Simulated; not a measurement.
**CHBr₂Cl: single-point calculation**

CHBr₂Cl, computed with CCSD(T)/6-31G, RHF.

The geometry comes from this level: PBE0-D4/def2-TZVP.

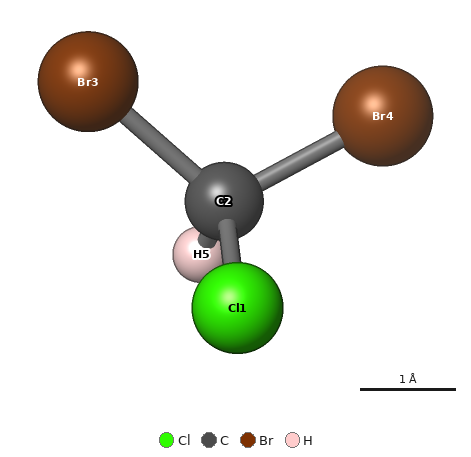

Fig. 1: The structure (ball-and-stick view, seen at a tilt; atoms are numbered from 1 in the order of the input). Bond lengths as drawn: Br–C 1.93 Å, C–Cl 1.75 Å and C–H 1.08 Å.

Input file:
```yaml
crystal:
  periodic: [false, false, false]
  atoms:
    - symbol: Cl
      position_ang: [-0.663610, 0.371130, 1.583100]
    - symbol: C
      position_ang: [0.056390, 0.109080, 0.011040]
    - symbol: Br
      position_ang: [1.210090, -1.435560, 0.006830]
    - symbol: Br
      position_ang: [-1.281360, -0.007620, -1.372350]
    - symbol: H
      position_ang: [0.678490, 0.962980, -0.228630]
basis:
  gaussian: {orbitals: 6-31G}
correlation: {method: ccsd_t, frozen_orbitals: {Br: 9, C: 1, Cl: 5, H: 0}}
scf: {omitted_lower_state_checks: [cluster_reference, increment]}
```

Launch command:
```bash
dft run molecule.yaml --threads 1 --pin off --max-ram 3480MiB --events-out events.jsonl --progress --plain --runs-dir runs
```

The program's output:
```
Functional definition: HF
  name "HF"
  exchange = exact_x
  correlation = 0
these checks for a lower state are left out or cut short: cluster_reference, increment
821 factors; integrals over basis functions are off by at most 5.2e-4 eV
mean field evaluation 1: about -153522.7234 eV, gradient 2.8e1 eV
mean field evaluation 2: about -153522.7282 eV, gradient 2.8e1 eV
mean field evaluation 4: about -153525.4162 eV, gradient 2.0e0 eV
mean field evaluation 8: about -153525.4449 eV, gradient 3.1e-4 eV
mean field -153525.44488299 eV, -5641.9560361657 hartree, gradient 2.0e-6 eV, S^2 0.000000; 0 other end points of the search recorded, 0 dependent functions left out
24 core orbitals not correlated: weight in the atoms' cores, before any rotation towards them, 1.000 or more for the frozen orbitals, at most 0.000 for the correlated occupied ones
reference -153525.44488299 eV, -5641.9560361657 hartree; 23, 23 occupied and 35, 35 virtual orbitals, 821 factors
second order -13.36320990 eV of doubles, -0.00000000 eV of singles
cycle   1  -13.16774709 eV  change    2.0e-1 eV  update   7.6e-2
cycle   2  -13.47918411 eV  change   -3.1e-1 eV  update   2.4e-2
cycle   3  -13.53590703 eV  change   -5.7e-2 eV  update   1.0e-2
cycle   4  -13.53200899 eV  change    3.9e-3 eV  update   2.3e-3
cycle   5  -13.53517670 eV  change   -3.2e-3 eV  update   6.2e-4
cycle   6  -13.53514387 eV  change    3.3e-5 eV  update   1.7e-4
cycle   7  -13.53501568 eV  change    1.3e-4 eV  update   5.5e-5
cycle   8  -13.53504065 eV  change   -2.5e-5 eV  update   1.9e-5
perturbative correction -0.21767920 eV, -0.0079995629 hartree
Total energy: -153539.19760284 eV, -5642.4614392982 hartree
Checks for a lower state left out: cluster_reference, increment
```

Results in brief:

```json
{"quantity": "outcome", "value": "converged"}
{"quantity": "total energy", "value": "−5642.461439 hartree"}
{"quantity": "SCF energy", "value": "−5641.956036 hartree"}
{"quantity": "MP2 energy", "value": "−5642.447125 hartree"}
{"quantity": "CCSD energy", "value": "−5642.453440 hartree"}
{"quantity": "correlation energy", "value": "−0.505403 hartree"}
{"quantity": "(T) correction", "value": "−0.008000 hartree"}
{"quantity": "basis functions", "value": "82"}
{"quantity": "T1 diagnostic", "value": "0.007"}
{"quantity": "SCF solution under orbital rotations", "value": "stable"}
{"quantity": "hardware", "value": "1 thread of Arm Neoverse V2, 24 GiB of memory available, shared host"}
{"quantity": "wall time", "value": "6.3 s"}
{"quantity": "peak memory", "value": "0.21 GiB"}
```
